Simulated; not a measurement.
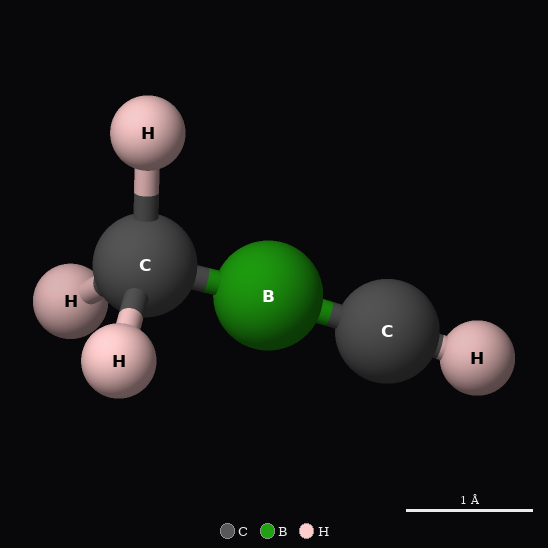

The structure as it stands in the input.

The calculation was set up as follows.

```yaml
crystal:
  periodic: [false, false, false]
  atoms:
    - {symbol: C, position_ang: [-0.972108, -0.844450, -0.262468]}
    - {symbol: B, position_ang: [-0.200694, -0.248977, -0.024421]}
    - {symbol: C, position_ang: [0.563218, 0.417712, 0.180415]}
    - {symbol: H, position_ang: [-1.554560, -1.296075, -0.440798]}
    - {symbol: H, position_ang: [0.177690, 1.360325, -0.431097]}
    - {symbol: H, position_ang: [0.505229, 0.621030, 1.283046]}
    - {symbol: H, position_ang: [1.481225, -0.009566, -0.304677]}
basis:
  gaussian: {orbitals: def2-SVP}
total_charge: 1
hamiltonian: {xc: pbe, dispersion: d4}
relax: {f_tol: 0.03, max_steps: 250}
```

It was started with:

```sh
dft run in.yaml --threads 2 --pin off --events-out ev --progress --plain --max-ram 4352MiB
```

Output (its end):

```
702 factors; their error is unknown
mean field -2796.12121666 eV, -102.7555594332 hartree, gradient 9.9e-6 eV, S^2 0.000000; 4 other end points of the search recorded, 0 dependent functions left out
the calculation of the forces begins
reference -2796.12124461 eV, -102.7555604603 hartree; 10, 10 occupied and 52, 52 virtual orbitals, 702 factors
Total energy: -2796.18765846 eV, -102.7580011243 hartree
Atom 0 at    -1.405210    -1.196036    -0.389277 Å, force    -0.004721    -0.008726     0.000800 eV/Å
Atom 1 at    -0.300518    -0.336896    -0.050873 Å, force     0.005682     0.006514     0.000709 eV/Å
Atom 2 at     0.805528     0.599077     0.257332 Å, force    -0.021982    -0.012037    -0.008520 eV/Å
Atom 3 at    -2.246757    -1.855937    -0.643850 Å, force     0.003647     0.005009     0.000137 eV/Å
Atom 4 at     0.490710     1.535649    -0.308261 Å, force     0.001304     0.006864    -0.001955 eV/Å
Atom 5 at     0.866313     0.925445     1.318705 Å, force     0.003063     0.004403     0.012501 eV/Å
Atom 6 at     1.789934     0.328696    -0.183777 Å, force     0.013008    -0.002028    -0.003672 eV/Å
Dipole moment:    -0.240039    -0.117138    -0.100837 e Å
```

Time and hardware: the run behind this (7 atoms in its input) took 9.5 s (wall time) on 2 threads of Arm Neoverse V2. The host was shared with other jobs. The program was a development build.
